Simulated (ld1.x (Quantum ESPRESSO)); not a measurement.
# Osmium: generating and testing a TM potential

Do these settings give a usable potential? It is generated, then checked for transferability, scattering, ghosts and hardness.

The numbers are computed with ld1.x (Quantum ESPRESSO) 7.5 (LDA (PW92), scalar-relativistic, spin-unpolarised reference atom).

**1. Starting point**

The settings as typed:

```
element                        : osmium (Os, Z = 76)
type                           : norm-conserving Troullier–Martins (Kleinman–Bylander form)
frozen core                    : [Kr] 4d10 4f14
valence charge                 : 16
reference configuration        : 5s2 5p6 5d6.5 6s1.5 6p0
partial waves                  : 5p (bound): rc 2.00 bohr; 5d (bound): rc 1.50 bohr; 5s (bound): rc 1.05 bohr
occupied shells without a wave : 6s
local potential                : the s channel
core correction                : not asked for
```

An earlier all-electron run gives the scale for the radii.

All-electron outer shells of the reference configuration (LDA (PW92), scalar-relativistic, ld1.x):

```
shell  level (eV)  outermost node (bohr)  outermost maximum (bohr)
   4d     -271.47                   0.21                      0.44
   5s      -90.63                   0.51                      0.91
   4f      -51.05                      –                      0.40
   5p      -49.92                   0.55                      1.03
   6s       -6.03                   1.21                      2.51
   5d       -5.66                   0.60                      1.36
   6p       -1.24                   1.44                      3.60
```

**2. Generation**

The input, Os.in:

```
 &input
   title='Os', zed=76., rel=1, dft='PW', iswitch=3,
   config='[Xe] 4f14 5d6.5 6s1.5 6p0',
   nld=3, rlderiv=2.20, eminld=-9.0, emaxld=5.0, deld=0.04
 /
 &inputp
   pseudotype=2, tm=.true., lloc=0,
   nlcc=.false.,
   file_pseudopw='Os.UPF', file_wfcaegen='ae.wfc', file_wfcncgen='nc.wfc', file_beta='beta', file_chi='chi'
 /
3
5P  2  1   6.00   0.00  2.00  2.00  0.0
5D  3  2   6.50   0.00  1.50  1.50  0.0
5S  1  0   2.00   0.00  1.05  1.05  0.0
 &test
   configts(1)='5s2 5p6 5d6.5 6s1.5 6p0'
 /
```

Command:

```
ld1.x < Os.in > Os.out
```

The output, Os.out (without the banner and most projector matrices):

```text
     Program LD1 v.7.5
     --------------------------- All-electron run ----------------------------

     Os
     scalar relativistic calculation

     atomic number is 76.00
     dft =PW   lsd =0 sic =0 latt =0  beta=0.20 tr2=1.0E-14
     Exchange-correlation= PW
                           (   1   4   0   0   0   0   0)
     mesh =1275 r(mesh) =  98.91557 a.u. xmin = -7.00 dx = 0.01250
     1 Ry =  13.60569312 eV, c = 137.03599908

     n l     nl                  e(Ry)          e(Ha)          e(eV)
     1 0     1S 1( 2.00)     -5425.5674     -2712.7837    -73818.6051
     2 0     2S 1( 2.00)      -944.9264      -472.4632    -12856.3784
     2 1     2P 1( 6.00)      -823.0477      -411.5238    -11198.1343
     3 0     3S 1( 2.00)      -219.7952      -109.8976     -2990.4666
     3 1     3P 1( 6.00)      -184.0171       -92.0086     -2503.6802
     4 0     4S 1( 2.00)       -46.2621       -23.1310      -629.4278
     4 1     4P 1( 6.00)       -34.5235       -17.2617      -469.7158
     3 2     3D 1(10.00)      -143.9947       -71.9974     -1959.1478
     5 0     5S 1( 2.00)        -6.6613        -3.3306       -90.6315
     5 1     5P 1( 6.00)        -3.6693        -1.8346       -49.9229
     4 2     4D 1(10.00)       -19.9527        -9.9764      -271.4705
     4 3     4F 1(14.00)        -3.7520        -1.8760       -51.0483
     5 2     5D 1( 6.50)        -0.4163        -0.2081        -5.6638
     6 0     6S 1( 1.50)        -0.4429        -0.2214        -6.0257
     6 1     6P 1( 0.00)        -0.0915        -0.0457        -1.2448

     final scf error:  5.0E-15 reached in  32 iterations

     Etot =  -34488.025835 Ry,  -17244.012918 Ha, -469233.495929 eV

     Ekin =   38224.923571 Ry,   19112.461785 Ha,  520076.579756 eV
     Encl =  -85505.895491 Ry,  -42752.947745 Ha,-1163366.974255 eV
     Eh   =   13449.750013 Ry,    6724.875007 Ha,  182993.171260 eV
     Exc  =    -656.803928 Ry,    -328.401964 Ha,   -8936.272690 eV

     normalization and overlap integrals

     s(1S/1S) =  1.000000  <r> =   0.0177  <r2> =    0.0004  r(max) =   0.0110
     s(2S/2S) =  1.000000  <r> =   0.0749  <r2> =    0.0066  r(max) =   0.0636
     s(2P/2P) =  1.000000  <r> =   0.0673  <r2> =    0.0055  r(max) =   0.0520
     s(3S/3S) =  1.000000  <r> =   0.1940  <r2> =    0.0431  r(max) =   0.1794
     s(3P/3P) =  1.000000  <r> =   0.1947  <r2> =    0.0439  r(max) =   0.1772
     s(4S/4S) =  1.000000  <r> =   0.4320  <r2> =    0.2107  r(max) =   0.4042
     s(4P/4P) =  1.000000  <r> =   0.4597  <r2> =    0.2404  r(max) =   0.4250
     s(3D/3D) =  1.000000  <r> =   0.1763  <r2> =    0.0364  r(max) =   0.1450
     s(5S/5S) =  1.000000  <r> =   1.0057  <r2> =    1.1363  r(max) =   0.9110
     s(5P/5P) =  1.000000  <r> =   1.1713  <r2> =    1.5559  r(max) =   1.0323
     s(4D/4D) =  1.000000  <r> =   0.4893  <r2> =    0.2771  r(max) =   0.4357
     s(4F/4F) =  1.000000  <r> =   0.5567  <r2> =    0.3825  r(max) =   0.4042
     s(5D/5D) =  1.000000  <r> =   1.8561  <r2> =    4.2014  r(max) =   1.3590
     s(6S/6S) =  1.000000  <r> =   3.0110  <r2> =   10.3905  r(max) =   2.5075
     s(6P/6P) =  1.000000  <r> =   4.6790  <r2> =   25.9380  r(max) =   3.6030

     ------------------------ End of All-electron run ------------------------

     --------------------- Generating NC pseudopotential ---------------------

      Generating local pot.: lloc=0, matching radius rcloc =   1.0500

      Wfc   5P  rcut= 2.002  Using Troullier-Martins method

      Wfc   5D  rcut= 1.483  Using Troullier-Martins method

     ------------------- End of pseudopotential generation -------------------

     [... the all-electron block is printed once more ...]


     Computing logarithmic derivative in   2.19907
     Computing logarithmic derivative in   2.19907
     Computing the partial wave expansion
       no projector for channel:   0
     R is outside the sphere for l=    1 j= 0.00
     R is outside the sphere for l=    2 j= 0.00

     ---------------------- Testing the pseudopotential ----------------------

     Os
     scalar relativistic calculation

     atomic number is 76.00   valence charge is 16.00
     dft =PW   lsd =0 sic =0 latt =0  beta=0.20 tr2=1.0E-14
     mesh =1275 r(mesh) =  98.91557 xmin = -7.00 dx = 0.01250

     n l     nl             e AE (Ry)        e PS (Ry)    De AE-PS (Ry)
     1 0     5S   1( 2.00)       -6.66129       -6.66143        0.00014
     2 1     5P   1( 6.00)       -3.66927       -3.66927       -0.00000
     3 2     5D   1( 6.50)       -0.41628       -0.41627       -0.00001
     2 0     6S   1( 1.50)       -0.44288       -0.45020        0.00732  !
     3 1     6P   1( 0.00)       -0.09149       -0.09532        0.00383

     eps = 9.1E-15  iter = 14

     Etot =  -34488.025835 Ry,  -17244.012918 Ha, -469233.495929 eV
     Etotps =  -183.576793 Ry,     -91.788397 Ha,   -2497.689512 eV

     Ekin =      57.496488 Ry,      28.748244 Ha,     782.279572 eV
     Encl =    -376.118531 Ry,    -188.059266 Ha,   -5117.353315 eV
     Ehrt =     150.551847 Ry,      75.275924 Ha,    2048.362229 eV
     Ecxc =     -18.272044 Ry,      -9.136022 Ha,    -248.603820 eV
     Epseu=       2.765447 Ry,       1.382723 Ha,      37.625821 eV

     ---------------------- End of pseudopotential test ----------------------
```

Run time: 2.5 s. Hardware: 1 thread of Neoverse-V1, shared host. (Generation and the later configuration tests together.)

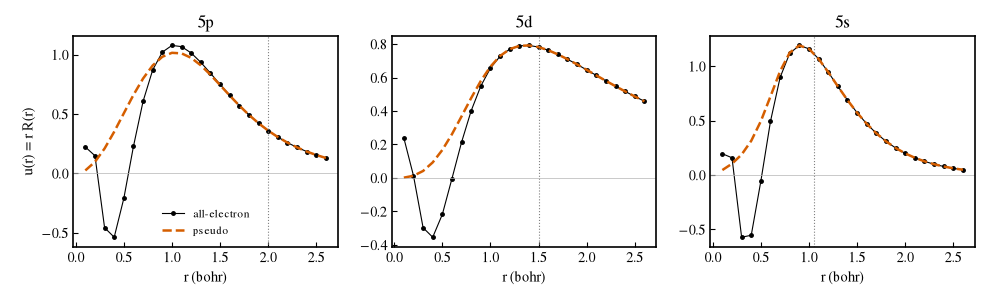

All-electron and pseudo partial waves (5p, 5d, 5s), with the matching radii dotted. The curves join 26 sampled radii, too few to resolve the innermost nodes.

(Continued in part 2 of 2.)
